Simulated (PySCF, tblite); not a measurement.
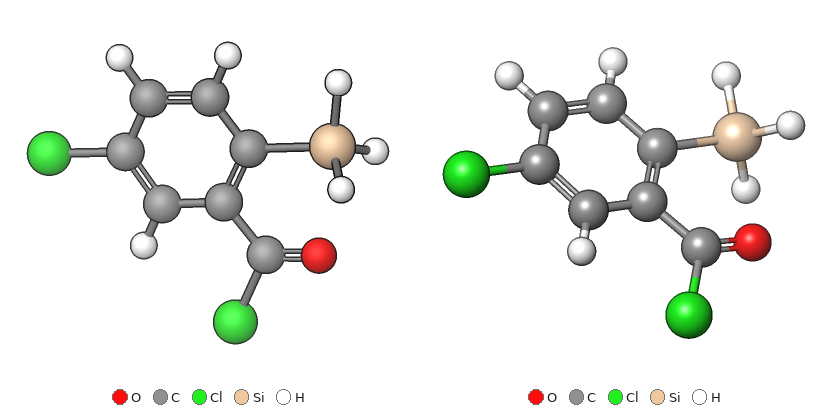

Two views of one molecule.

The computed structure is the end point of a GFN2-xTB optimisation. A GFN2-xTB frequency run at this geometry shows a minimum.

Identify the structure.

Formula C7H6Cl2OSi. Its SMILES string is `O=C(Cl)c1cc(Cl)ccc1[SiH3]`. Independent rings (smallest set): 1 of 6 members, 1 of them aromatic. Among its groups: C–Cl bond, Si–H bond. The point group is Cs. Coordination: 7 C trigonal planar; 1 Si tetrahedral.

More results for the same structure follow; atom numbers are the same in all pictures, views and colours differ.

Charges

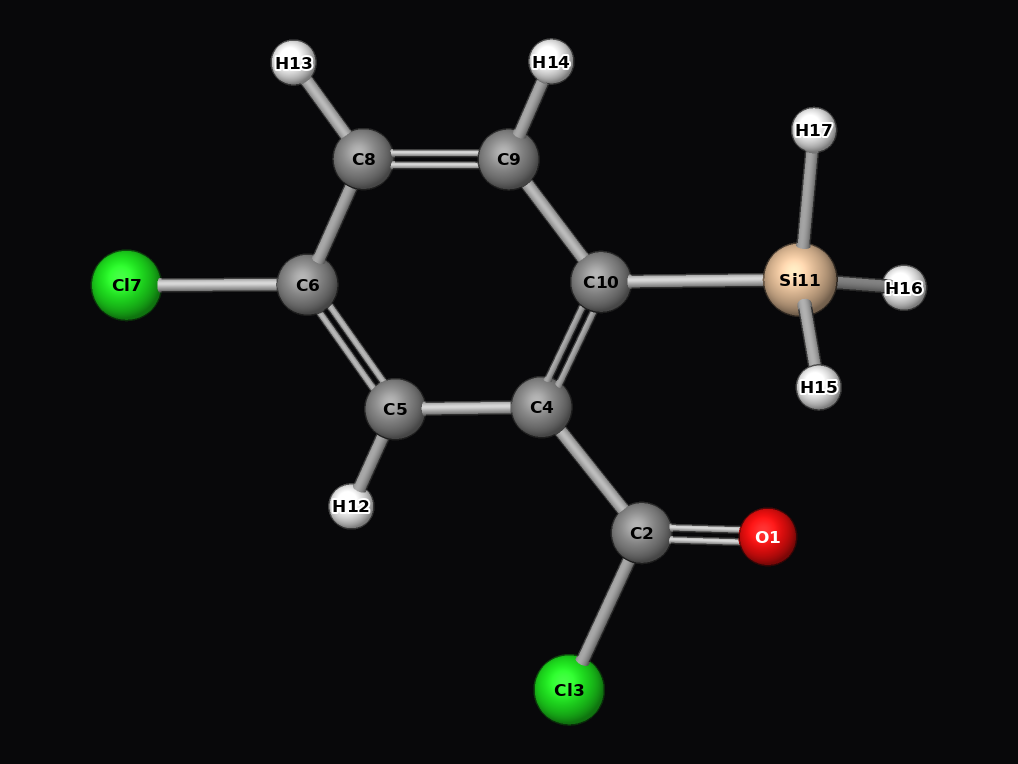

The questions are on ESP-fitted charges. A GFN2-xTB frequency run at this geometry shows a minimum. Level of theory: PBE0/pcSseg-1, gas phase (PySCF 2.14.0).

List the ESP-fitted charges.

```tsv
atom	value (e)
O1	−0.32
C2	0.28
Cl3	−0.09
C4	0.19
C5	−0.24
C6	0.02
Cl7	−0.05
C8	−0.07
C9	−0.16
C10	−0.13
Si11	0.34
H12	0.17
H13	0.14
H14	0.16
H15	−0.05
H16	−0.05
H17	−0.13
```

Dipole moment

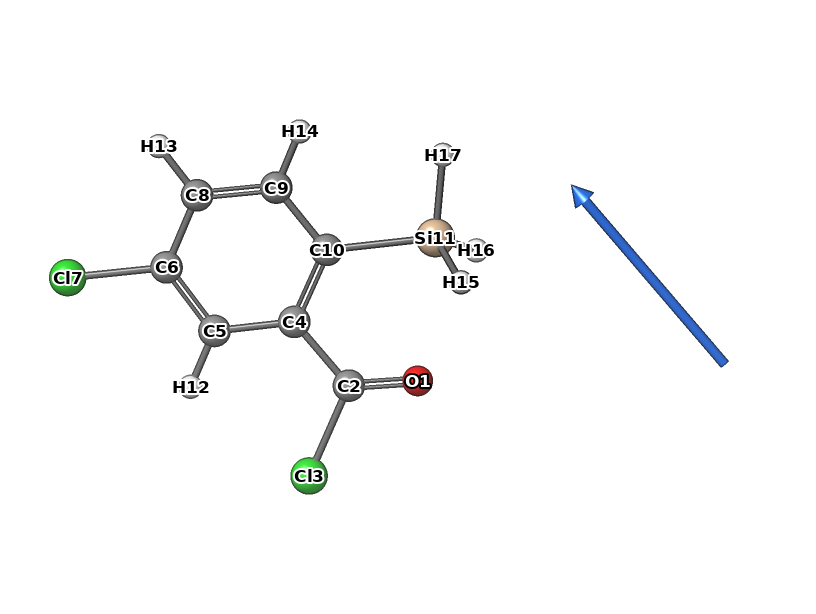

The arrow beside the molecule shows the direction of the dipole moment, from the negative to the positive end (its length means nothing). A GFN2-xTB frequency run at this geometry shows a minimum. Level of theory: PBE0/pcSseg-1, gas phase (PySCF 2.14.0).

> How large is the dipole moment?

2.32 D; it points from the side of O1, Cl3 to the side of H13 (the outermost atoms at the two ends).

Ring current

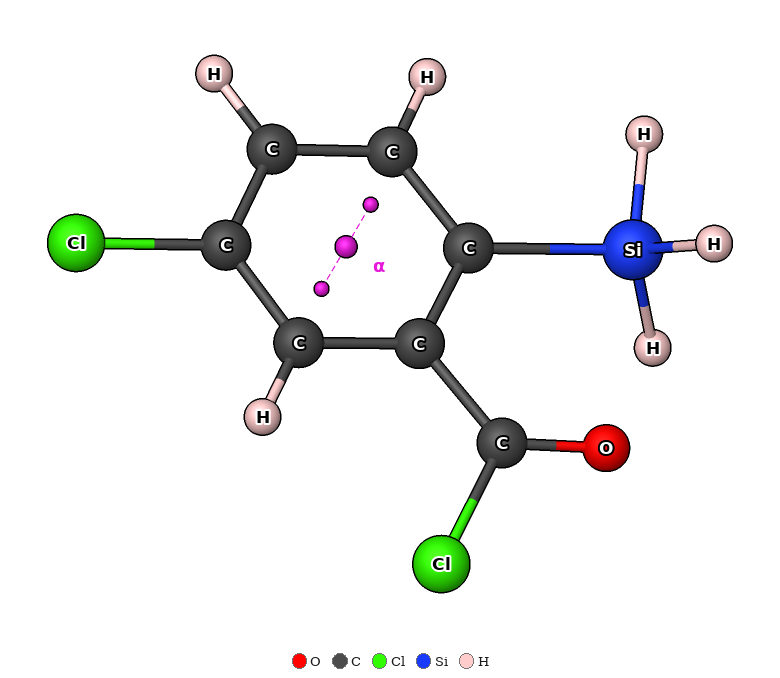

The small points mark where nucleus-independent chemical shifts (NICS) were computed: at the centre of each lettered ring and 1 Å above and below it. A GFN2-xTB frequency run at this geometry shows a minimum. Level of theory: GIAO PBE0/pcSseg-1 NMR shielding, non-relativistic, gas phase (PySCF 2.14.0).

Give NICS(0), NICS(1) and the out-of-plane component NICS(1)zz for each ring (means of the two sides).

```csv
ring,members,NICS(0),NICS(1),NICS(1)zz
α,C6,−8.5,−11.1,−26.1
```

Values in ppm.

> What do the values say about the ring currents?

Ring α: diatropic, as in an aromatic ring. NICS is one index among several.

The geometry is semi-empirical. Around Si such bond lengths and angles can be off by a tenth of an ångström or more and by several degrees, and values that hang on the shape move with them.

One of the runs behind this, the PBE0/pcSseg-1 NMR shielding run (17 atoms in its input), took 1.8 min of wall time on one thread (processor not recorded).
